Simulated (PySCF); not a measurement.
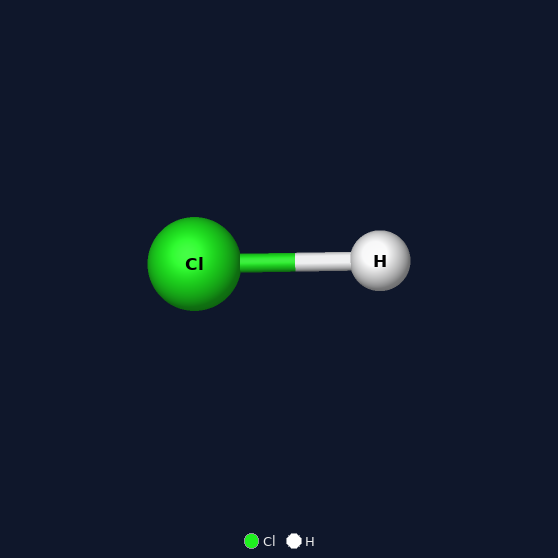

A ball-and-stick model of a molecule. Every bond is drawn as one stick, whatever its order.

The geometry was computed by an optimisation with PBE0-D4/def2-TZVP. No frequency run is at hand to confirm it as a minimum.

Which formula does it have?

HCl, 2 atoms: 1 hydrogen and 1 chlorine.

Give the symmetry (Schoenflies symbol).

C∞v.

How many bonds of each kind are drawn?

1 Cl–H. Sticks follow a distance rule.

The PBE0-D4/def2-TZVP relaxation behind this (2 atoms in its input) needed 1.8 s (wall time) on 4 threads of Arm Neoverse V2. The host was shared with other jobs.
